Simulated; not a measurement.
## Single-point calculation, with input and output: TlRuS₂

System: TlRuS₂ (R-3m, 4 atoms in the cell).
Method: DFT LDA+U, scalar-relativistic, plane waves, PAW, Ueff = 3 eV on Ru atom 2 d.

The structure was built on a prototype by a generator; it need not be a known phase. The run did not end well. It belongs to a series of runs on one base structure; here: ferromagnetic start, free, default search.

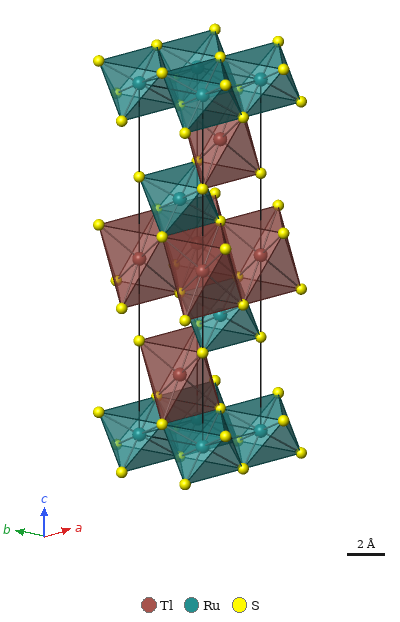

**Figure 1.** The input geometry (polyhedral view of the cell 3 times as large as that of the calculation, set on its symmetry axes, seen at an oblique angle; polyhedra are completed across the faces of the cell). An atom can appear more than once, as a periodic image.

## The input
```yaml
crystal:
  lattice:
    - [1.93156972, 1.1151923, 7.01233518]
    - [-1.93156972, 1.1151923, 7.01233518]
    - [0.0, -2.2303846, 7.01233518]
  atoms:
    - { symbol: Tl, position: [0.5, 0.5, 0.5] }
    - { symbol: Ru, position: [0.0, 0.0, 0.0], spin: 5.0 }
    - { symbol: S, position: [0.2667, 0.2667, 0.2667] }
    - { symbol: S, position: [0.7333, 0.7333, 0.7333] }
basis:
  ecutwfc: 420
  ecutrho_ratio: 4
kpoints:
  mp_grid: { grid: [6, 6, 6] }
hamiltonian:
  xc: lda
  hubbard: { sites: [{ site: 1, l: d, u_eff: 3.0 }] }
scf:
  occupations: { method: gaussian, width: 0.05 }
output:
  forces: true
  stress: true
  eigenvalues: true
  populations: true
  hubbard: { sites: [{ site: 1, l: d }] }
magnetization:
  spin_polarized: true
```

Command:
```bash
dft run input.yaml --threads 2 --pin off --max-ram 3072MiB --backend cpu --events-out ev --progress --plain --runs-dir out
```

## Output
```
Warning: where an SCF of this run starts from atoms to list the orders of its open shells, Ru (site 1, from 0) starts with 3.00 μB on its 4d shell and 1.00 μB on its 5s shell, in the place of the 5.00 μB that the deck gives it: its open shells can hold no more by Hund's first rule. To start from spheres of the given moment, type scf.initial_density.shell_occupations: []
basis.fft_grid_basis auto: the FFT boxes are laid along the combinations [[1, 0, -1], [0, 1, -1], [0, 0, 1]] of the cell's own vectors, 3.863, 3.863 and 7.358 Å long. The dense box has 27×27×50 points. Along the cell's own vectors, as sized, it would have 50×50×50, 3.43 times as many. Of the 12 symmetry operations that the crystal satisfies within crystal.symmetry.tolerance (time reversal apart; of a slab, those that keep its plane) the dense box along the cell's own vectors carries 12, and the one as laid loses 8 of those. basis.fft_grid_basis: typed keeps the cell's own vectors: state it where this run's energies or levels are differenced outside the engine with another run's, or held beside a run that keeps those vectors.
Tl: projections on atomic orbitals take those of the free atom [Xe 4f14] 5d10 6s2 6p1, of charge +0.00 (hamiltonian.pseudopotentials.projection_atoms); the dataset's partial waves leave at most 3.0e-5 of an orbital's norm unspanned inside its sphere
Ru: projections on atomic orbitals take those of the free atom [Ar 3d10] 4s2 4p6 4d7 5s1, of charge +0.00 (hamiltonian.pseudopotentials.projection_atoms); the dataset's partial waves leave at most 8.1e-6 of an orbital's norm unspanned inside its sphere
S: projections on atomic orbitals take those of the free atom [Ne] 3s2 3p4, of charge +0.00 (hamiltonian.pseudopotentials.projection_atoms); the dataset's partial waves leave at most 1.6e-7 of an orbital's norm unspanned inside its sphere
Engine: dft, aarch64-unknown-linux-gnu
Pseudopotentials: kind: paw
Pseudopotential: Tl, paw, valence charge 13, recommended cutoff 420 eV (normal), Tl.paw
Pseudopotential: Ru, paw, valence charge 16, recommended cutoff 420 eV (normal), Ru.paw
Pseudopotential: S, paw, valence charge 6, recommended cutoff 420 eV (normal), S.paw
Functional definition: SPW92
  exchange = slater_x
  correlation = pw_c
Crystal: 4 atoms, lattice volume = 90.630 Å³
Basis set: ecut = 420 eV, 1781 PW (Γ), FFT grids on a1−a3, a2−a3, a3
Bands: 28, of which v1, the nominal top of the filled ones, is band 21 counted from 1 (20 counted from 0)
Symmetry: 12 space group operations
Space group: R-3m (ITA 166), of the structure as read, at distance tolerance 4.5e-5 Å
Magnetic group: BNS 166.97 (UNI 1327), of the structure as read, at distance tolerance 4.5e-5 Å
k-points: 32 of 216
Non-local potential: Tl, projectors of the file, l = 0: 2, l = 1: 2, l = 2: 2, l = 3: 1
Non-local potential: Ru, projectors of the file, l = 0: 3, l = 1: 2, l = 2: 2, l = 3: 1
Non-local potential: S, projectors of the file, l = 0: 2, l = 1: 2, l = 2: 2
PAW form: soft (Blöchl's): semilocal exchange-correlation on the pseudo side does not see the compensation charge
PAW frozen core: Tl, regenerated for the run's functional, and the local potential with it (the file was generated under x = pbe(κ = 0.804, μ = 0.2195149727645171), c = pbe(β = 0.06672455060314922))
PAW frozen core: Ru, regenerated for the run's functional, and the local potential with it (the file was generated under x = pbe(κ = 0.804, μ = 0.2195149727645171), c = pbe(β = 0.06672455060314922))
PAW frozen core: S, regenerated for the run's functional, and the local potential with it (the file was generated under x = pbe(κ = 0.804, μ = 0.2195149727645171), c = pbe(β = 0.06672455060314922))
PAW one-centre angular grid: Tl, 590 points (default); XC on 64 Gauss nodes
PAW one-centre angular grid: Ru, 590 points (default); XC on 64 Gauss nodes
PAW one-centre angular grid: S, 110 points (default); XC on 64 Gauss nodes
Initial density: superposition of atomic densities (chi_scale 0.1, normalization cell, long waves kept (reshape's long-wave potential 0.40 eV rms))
Starting moments: Σ|m| = 5 μB on 1 of 4 sites
Initial wavefunctions: pseudopotential atomic-orbital guess
Functional: x = slater, c = lda
SCF iter   1: F=—  HF=-18646.815124 eV  |F-HF|=—  |Δ(HF+E_count)|=         —  Δρ=1.14e-1 (↑1.14e-1 ↓3.88e-2)  dr2=4.67e1  dr2_m=2.66e0  M=4.147 μB ∫|m|=4.269 μB  β_m=0.30  ethr=3.10e-3  ⟨swp⟩=6.1  Hψ=7427  notcnv=0
preconditioner: auto → Kerker (q_TF=auto, 2.390 Å⁻¹)  [metal: Δε(μ)=0.013 eV  Ē_g=11.626 eV  σ=0.050 eV  W_gap=0.14  n_scr=22 (ndim 8)  ℏωp=22.4 eV  f_vac=0.000  D(μ)=4.27/eV (n_scr^D=36)]
spin=Collinear: Kerker preconditioning applied to the charge; magnetization (m = ρ↑ − ρ↓) channel mixes plain (no charge-response kernel on spin).
SCF iter   2: F=—  HF=-18641.884605 eV  |F-HF|=—  |Δ(HF+E_count)|=    4.93e0  Δρ=5.06e-2 (↑5.06e-2 ↓2.93e-2)  dr2=1.45e1  dr2_m=5.93e-1  M=4.920 μB ∫|m|=4.920 μB  β_m=0.30  ethr=3.10e-3  ⟨swp⟩=3.0  Hψ=4280  notcnv=0  defer=102
preconditioner: auto → Resta (q_TF=auto, 2.390 Å⁻¹)  ε∞=5.1  [insulator: Δε(μ)=0.113 eV  Ē_g=11.091 eV  σ=0.050 eV  W_gap=0.56  n_scr=22 (ndim 8)  ℏωp=22.4 eV  f_vac=0.000  D(μ)=0.84/eV (n_scr^D=2)  ε∞_Penn≈5.1]
spin=Collinear: Resta preconditioning applied to the charge; magnetization (m = ρ↑ − ρ↓) channel mixes plain (no charge-response kernel on spin).
SCF iter   3: F=—  HF=-18639.970440 eV  |F-HF|=—  |Δ(HF+E_count)|=    1.91e0  Δρ=5.71e-2 (↑2.49e-2 ↓5.71e-2)  dr2=2.01e0  dr2_m=1.25e0  M=3.175 μB ∫|m|=3.201 μB  β_m=0.30  ethr=3.10e-3  ⟨swp⟩=3.5  Hψ=4125  notcnv=0  defer=102
SCF iter   4: F=—  HF=-18640.093094 eV  |F-HF|=—  |Δ(HF+E_count)|=   1.23e-1  Δρ=2.42e-2 (↑2.42e-2 ↓1.80e-2)  dr2=7.93e-1  dr2_m=3.35e-1  M=3.810 μB ∫|m|=3.814 μB  β_m=1.00  ethr=3.10e-3  ⟨swp⟩=2.4  Hψ=3765  notcnv=0  defer=135
SCF iter   5: F=—  HF=-18640.214208 eV  |F-HF|=—  |Δ(HF+E_count)|=   1.21e-1  Δρ=2.01e-2 (↑1.00e-2 ↓2.01e-2)  dr2=2.78e-1  dr2_m=1.69e-1  M=2.969 μB ∫|m|=3.018 μB  β_m=0.30  ethr=1.94e-3  ⟨swp⟩=2.2  Hψ=2277  notcnv=0  defer=130
SCF iter   6: F=—  HF=-18640.344479 eV  |F-HF|=—  |Δ(HF+E_count)|=   1.30e-1  Δρ=1.19e-2 (↑1.12e-2 ↓1.19e-2)  dr2=2.35e-2  dr2_m=9.77e-2  M=2.975 μB ∫|m|=3.021 μB  β_m=0.30  ethr=6.79e-4  ⟨swp⟩=2.1  Hψ=2725  notcnv=0  defer=131
Mixer restart at iter 6: flushing history
spin-set hold released at iteration 6 (site moments contracting): the magnetisation degrees of freedom join the quasi-Newton model from the next iteration; the mixer history was flushed
SCF iter   7: F=—  HF=-18640.446841 eV  |F-HF|=—  |Δ(HF+E_count)|=   1.02e-1  Δρ=1.33e-2 (↑8.40e-3 ↓1.33e-2)  dr2=4.08e-2  dr2_m=8.54e-2  M=2.929 μB ∫|m|=2.962 μB  β_m=0.65  ethr=5.73e-5  ⟨swp⟩=1.5  Hψ=2126  notcnv=0  defer=133
SCF iter   8: F=—  HF=-18640.617595 eV  |F-HF|=—  |Δ(HF+E_count)|=   1.71e-1  Δρ=1.28e-2 (↑6.62e-3 ↓1.28e-2)  dr2=4.52e-2  dr2_m=6.40e-2  M=2.757 μB ∫|m|=2.791 μB  β_m=0.36  ethr=5.73e-5  ⟨swp⟩=1.7  Hψ=2806  notcnv=0  defer=133
SCF iter   9: F=—  HF=-18640.769386 eV  |F-HF|=—  |Δ(HF+E_count)|=   1.52e-1  Δρ=5.02e-3 (↑3.27e-3 ↓5.02e-3)  dr2=3.74e-2  dr2_m=6.82e-3  M=2.743 μB ∫|m|=2.771 μB  β_m=0.77  ethr=5.73e-5  ⟨swp⟩=2.1  Hψ=3471  notcnv=0  defer=130
SCF iter  10: F=—  HF=-18640.785602 eV  |F-HF|=—  |Δ(HF+E_count)|=   1.62e-2  Δρ=3.33e-3 (↑1.01e-3 ↓3.33e-3)  dr2=1.04e-2  dr2_m=3.16e-3  M=2.778 μB ∫|m|=2.798 μB  β_m=0.82  ethr=5.73e-5  ⟨swp⟩=2.1  Hψ=3282  notcnv=0  defer=127
SCF iter  11: F=—  HF=-18640.789921 eV  |F-HF|=—  |Δ(HF+E_count)|=   4.32e-3  Δρ=8.48e-4 (↑2.27e-4 ↓8.48e-4)  dr2=2.39e-4  dr2_m=1.72e-4  M=2.811 μB ∫|m|=2.828 μB  β_m=0.91  ethr=2.54e-5  ⟨swp⟩=1.8  Hψ=2099  notcnv=0  defer=127
SCF iter  12: F=—  HF=-18640.790871 eV  |F-HF|=—  |Δ(HF+E_count)|=   9.50e-4  Δρ=7.48e-4 (↑3.05e-4 ↓7.48e-4)  dr2=1.53e-4  dr2_m=1.58e-4  M=2.843 μB ∫|m|=2.858 μB  β_m=0.95  ethr=5.82e-7  ⟨swp⟩=2.0  Hψ=2965  notcnv=0  defer=127
SCF iter  13: F=—  HF=-18640.791694 eV  |F-HF|=—  |Δ(HF+E_count)|=   8.23e-4  Δρ=6.30e-4 (↑2.06e-4 ↓6.30e-4)  dr2=1.22e-4  dr2_m=1.07e-4  M=2.875 μB ∫|m|=2.889 μB  β_m=0.98  ethr=3.74e-7  ⟨swp⟩=2.0  Hψ=2852  notcnv=0  defer=127
SCF iter  14: F=—  HF=-18640.792188 eV  |F-HF|=—  |Δ(HF+E_count)|=   4.94e-4  Δρ=5.01e-4 (↑2.83e-4 ↓5.01e-4)  dr2=2.17e-4  dr2_m=1.04e-4  M=2.898 μB ∫|m|=2.912 μB  β_m=0.91  ethr=2.98e-7  ⟨swp⟩=2.5  Hψ=3066  notcnv=0  defer=125
SCF iter  15: F=—  HF=-18640.792341 eV  |F-HF|=—  |Δ(HF+E_count)|=   1.54e-4  Δρ=5.56e-5 (↑1.58e-5 ↓5.56e-5)  dr2=2.53e-6  dr2_m=7.31e-7  M=2.896 μB ∫|m|=2.910 μB  β_m=0.95  ethr=2.98e-7  ⟨swp⟩=2.0  Hψ=2260  notcnv=0  defer=125
iter 16 did not close the SCF: its close was put off for a magnetic moment that had not settled (scf_convergence_deferred on its scf_iter line)
SCF iter  16: F=-18640.792344 eV  HF=-18640.792344 eV  |F-HF|=2.35e-8  |Δ(HF+E_count)|=   3.02e-6  Δρ=9.00e-6 (↑9.00e-6 ↓8.04e-6)  dr2=9.97e-8  dr2_m=4.42e-8  M=2.896 μB ∫|m|=2.910 μB  β_m=0.98  ethr=2.44e-10  ⟨swp⟩=9.5  Hψ=9607  notcnv=0
SCF iter  17: F=—  HF=-18640.792344 eV  |F-HF|=—  |Δ(HF+E_count)|=   1.03e-8  Δρ=1.25e-5 (↑6.25e-6 ↓1.25e-5)  dr2=1.58e-7  dr2_m=5.55e-8  M=2.896 μB ∫|m|=2.910 μB  β_m=0.94  ethr=2.43e-10  ⟨swp⟩=2.0  Hψ=2744  notcnv=0
SCF iter  18: F=-18640.792344 eV  HF=-18640.792344 eV  |F-HF|=2.33e-9  |Δ(HF+E_count)|=   9.94e-8  Δρ=9.79e-7 (↑4.04e-7 ↓9.79e-7)  dr2=2.80e-9  dr2_m=9.21e-11  M=2.896 μB ∫|m|=2.910 μB  ethr=2.43e-10  ⟨swp⟩=2.5  Hψ=5899  notcnv=0
SCF 1 converged in 18 iterations: F = -18640.792344 eV  dr2 = 2.80e-9
  greatest PAW one-centre occupation: 1.001 electrons in one spin orbital (limit 2), on the Ru atom at site 1 (counted from 0), in its partial waves of l = 0
Symmetry: 4 space group operations
k-points: 68 of 216
Initial density: read from a saved state, or passed on in memory by an earlier SCF of this step, an earlier step, the calling program or the single point that the run made first
Starting moments: Σ|m| = 5 μB on 1 of 4 sites; this step starts from the density that it was given
SCF iter   1: F=—  HF=-18639.680424 eV  |F-HF|=—  |Δ(HF+E_count)|=         —  Δρ=2.72e-2 (↑2.72e-2 ↓1.99e-2)  dr2=3.90e-1  dr2_m=2.13e-1  M=2.265 μB ∫|m|=2.279 μB  ethr=2.44e-6  ⟨swp⟩=1.0  Hψ=27433  notcnv=0
preconditioner: auto → Kerker (q_TF=auto, 2.390 Å⁻¹)  [metal: Δε(μ)=0.008 eV  Ē_g=10.459 eV  σ=0.050 eV  W_gap=0.08  n_scr=22 (ndim 8)  ℏωp=22.4 eV  f_vac=0.001  D(μ)=3.73/eV (n_scr^D=30)]
spin=Collinear: Kerker preconditioning applied to the charge; magnetization (m = ρ↑ − ρ↓) channel mixes plain (no charge-response kernel on spin).
SCF iter   2: F=—  HF=-18641.114826 eV  |F-HF|=—  |Δ(HF+E_count)|=         —  Δρ=1.61e-2 (↑9.77e-3 ↓1.61e-2)  dr2=1.10e-1  dr2_m=1.21e-1  M=1.174 μB ∫|m|=1.714 μB  ethr=2.44e-6  ⟨swp⟩=1.2  Hψ=19940  notcnv=0
SCF iter   3: F=—  HF=-18641.315070 eV  |F-HF|=—  |Δ(HF+E_count)|=   2.00e-1  Δρ=1.12e-3 (↑1.12e-3 ↓8.27e-4)  dr2=1.39e-2  dr2_m=2.28e-4  M=1.015 μB ∫|m|=1.242 μB  ethr=2.44e-6  ⟨swp⟩=1.0  Hψ=14884  notcnv=0
SCF iter   4: F=—  HF=-18641.313442 eV  |F-HF|=—  |Δ(HF+E_count)|=   1.63e-3  Δρ=7.19e-4 (↑7.19e-4 ↓2.61e-4)  dr2=1.68e-3  dr2_m=6.03e-5  M=1.004 μB ∫|m|=1.213 μB  ethr=2.44e-6  ⟨swp⟩=1.0  Hψ=11906  notcnv=0
SCF iter   5: F=—  HF=-18641.313530 eV  |F-HF|=—  |Δ(HF+E_count)|=   8.84e-5  Δρ=6.93e-5 (↑6.93e-5 ↓6.30e-5)  dr2=1.72e-5  dr2_m=4.92e-7  M=0.998 μB ∫|m|=1.164 μB  ethr=2.44e-6  ⟨swp⟩=1.0  Hψ=8250  notcnv=0
SCF iter   6: F=—  HF=-18641.313528 eV  |F-HF|=—  |Δ(HF+E_count)|=   2.12e-6  Δρ=9.13e-6 (↑6.66e-6 ↓9.13e-6)  dr2=2.09e-7  dr2_m=7.06e-9  M=0.998 μB ∫|m|=1.165 μB  ethr=4.20e-8  ⟨swp⟩=1.0  Hψ=10156  notcnv=0
SCF iter   7: F=-18641.313528 eV  HF=-18641.313528 eV  |F-HF|=3.32e-9  |Δ(HF+E_count)|=   5.74e-8  Δρ=2.09e-6 (↑2.09e-6 ↓1.36e-6)  dr2=4.95e-9  dr2_m=1.04e-9  M=0.998 μB ∫|m|=1.165 μB  ethr=2.44e-10  ⟨swp⟩=1.4  Hψ=10574  notcnv=0
SCF iter   8: F=-18641.313528 eV  HF=-18641.313528 eV  |F-HF|=3.25e-9  |Δ(HF+E_count)|=  3.64e-11  Δρ=2.07e-6 (↑2.07e-6 ↓1.35e-6)  dr2=4.85e-9  dr2_m=1.03e-9  M=0.998 μB ∫|m|=1.165 μB  ethr=1.21e-11  ⟨swp⟩=1.0  Hψ=13466  notcnv=0
SCF 2 converged in 8 iterations: F = -18641.313528 eV  dr2 = 4.85e-9
  greatest PAW one-centre occupation: 1.000 electrons in one spin orbital (limit 2), on the Ru atom at site 1 (counted from 0), in its partial waves of l = 0
SCF iter   1: F=—  HF=-18639.687008 eV  |F-HF|=—  |Δ(HF+E_count)|=         —  Δρ=2.75e-2 (↑2.75e-2 ↓2.05e-2)  dr2=3.84e-1  dr2_m=2.28e-1  M=2.217 μB ∫|m|=2.234 μB  ethr=2.44e-6  ⟨swp⟩=1.0  Hψ=27407  notcnv=0
preconditioner: auto → Kerker (q_TF=auto, 2.390 Å⁻¹)  [metal: Δε(μ)=0.020 eV  Ē_g=10.459 eV  σ=0.050 eV  W_gap=0.21  n_scr=22 (ndim 8)  ℏωp=22.4 eV  f_vac=0.001  D(μ)=2.34/eV (n_scr^D=16)]
spin=Collinear: Kerker preconditioning applied to the charge; magnetization (m = ρ↑ − ρ↓) channel mixes plain (no charge-response kernel on spin).
SCF iter   2: F=—  HF=-18641.160248 eV  |F-HF|=—  |Δ(HF+E_count)|=         —  Δρ=1.30e-2 (↑9.05e-3 ↓1.30e-2)  dr2=4.28e-2  dr2_m=8.76e-2  M=1.154 μB ∫|m|=1.667 μB  ethr=2.44e-6  ⟨swp⟩=1.3  Hψ=20262  notcnv=0
SCF iter   3: F=—  HF=-18641.313352 eV  |F-HF|=—  |Δ(HF+E_count)|=   1.53e-1  Δρ=1.42e-3 (↑1.42e-3 ↓8.55e-4)  dr2=4.32e-3  dr2_m=7.93e-4  M=1.013 μB ∫|m|=1.286 μB  ethr=2.44e-6  ⟨swp⟩=1.0  Hψ=14321  notcnv=0
SCF iter   4: F=—  HF=-18641.314247 eV  |F-HF|=—  |Δ(HF+E_count)|=   8.95e-4  Δρ=2.09e-4 (↑2.09e-4 ↓2.00e-4)  dr2=1.40e-4  dr2_m=1.10e-5  M=1.008 μB ∫|m|=1.220 μB  ethr=2.44e-6  ⟨swp⟩=1.7  Hψ=11982  notcnv=0
SCF iter   5: F=—  HF=-18641.314732 eV  |F-HF|=—  |Δ(HF+E_count)|=   4.85e-4  Δρ=1.67e-4 (↑1.67e-4 ↓6.81e-5)  dr2=2.35e-5  dr2_m=4.88e-6  M=1.008 μB ∫|m|=1.219 μB  ethr=3.41e-7  ⟨swp⟩=1.0  Hψ=10988  notcnv=0
SCF iter   6: F=—  HF=-18641.314927 eV  |F-HF|=—  |Δ(HF+E_count)|=   1.94e-4  Δρ=4.54e-5 (↑4.03e-5 ↓4.54e-5)  dr2=4.19e-6  dr2_m=4.53e-7  M=1.009 μB ∫|m|=1.219 μB  ethr=5.74e-8  ⟨swp⟩=1.0  Hψ=10963  notcnv=0
SCF iter   7: F=—  HF=-18641.314928 eV  |F-HF|=—  |Δ(HF+E_count)|=   1.21e-6  Δρ=8.95e-6 (↑8.54e-6 ↓8.95e-6)  dr2=3.83e-7  dr2_m=8.49e-9  M=1.010 μB ∫|m|=1.221 μB  ethr=1.02e-8  ⟨swp⟩=1.0  Hψ=10895  notcnv=0
Symmetry: 1 space group operations
k-points: 112 of 216 (time reversal used)
SCF iter   1: F=—  HF=-18647.198873 eV  |F-HF|=—  |Δ(HF+E_count)|=         —  Δρ=7.90e-2 (↑6.10e-2 ↓7.90e-2)  dr2=5.38e1  dr2_m=1.70e-1  M=3.912 μB ∫|m|=4.082 μB  β_m=0.30  ethr=3.10e-3  ⟨swp⟩=6.1  Hψ=25897  notcnv=0
preconditioner: auto → Kerker (q_TF=auto, 2.390 Å⁻¹)  [metal: Δε(μ)=0.010 eV  Ē_g=11.486 eV  σ=0.050 eV  W_gap=0.12  n_scr=22 (ndim 8)  ℏωp=22.4 eV  f_vac=0.000  D(μ)=3.32/eV (n_scr^D=28)]
spin=Collinear: Kerker preconditioning applied to the charge; magnetization (m = ρ↑ − ρ↓) channel mixes plain (no charge-response kernel on spin).
Step cancelled. What follows is not a result of the run: it is the report of the last solve that finished, which converged after 8 SCF iterations.
Magnetization: 0.9980 μB (20.9990 up, 20.0010 down)
Absolute magnetization: 1.1641 μB (∫|ρ↑−ρ↓|, with the PAW one-centre terms)
Spin contamination: 0.0258 ħ² per cell (⟨S²⟩ above its minimum at these occupations)
Per-site moments (μB) at R_I (Å): [(-0.007410234337769986, 1.264911077991546), (0.9251428943080983, 1.0866508114108406), (-0.02608809350132422, 1.0866508114108409), (-0.026088093501324187, 1.0866508114108406)]
Free energy (F): -18641.313528 eV
Harris-Foulkes:  -18641.313528 eV  (|F-HF|=3.25e-9)
Internal energy: -18641.312946 eV  (E = F + TS)
E sigma→0 (E₀):  -18641.313237 eV
Entropy (-TS):   -0.000582 eV (-0.146 meV/atom)
Fermi energy:    8.720490 eV
--- Per-component energies (eV) ---
  E_band       = -262.206336
  E_kinetic    = 1050.161990
  E_local      = -3384.332554  (includes V_loc(G=0)·N_el)
  E_nonlocal   = 732.592146
  E_hartree    = 1202.876097
  E_xc         = -604.818730
  E_vxc        = -549.328207  (∫ρ·V_xc dr)
  E_hubbard    = 1.826777  (on-site DFT+U / exact-exchange correction)
  E_vhub       = -6.839665  (the Hubbard potential's part of the band-sum identity)
  E_paw        = -14346.784850  (= ΣΔE_a)
  E_vpaw       = -510.208539  (= ΣTr[D̂ρ^β])
  E_aug_tail   = -0.000206  (compensation charges beyond the density's cutoff)
  E_ewald      = -3293.570136
  E_core_change = 0.736519  (= ΣΔE_core)
  E_smearing   = -0.000582  (= −TS)
  E_closure    = 0.000000  (closes the sum)
  Σ components = -18641.313528   (vs F -18641.313528, Δ=0.00e0)
End of that report.
Error: SIGTERM received: cancelled by the caller after 1 completed SCF iterations
```

## What the run reported

```csv
quantity,value
outcome,stopped at the time limit
space group (tolerance 0.01 Å),R-3m (166)
hardware,"2 threads of Arm Neoverse V2, 112 GiB of memory available, shared host"
wall time,2.3 min (CPU time 4.6 min)
peak memory,1.1 GiB
```

## What went wrong

The run was cut off by its time limit, so the output is incomplete. Warnings of the run: the search outside the symmetry group is no proof of a minimum.
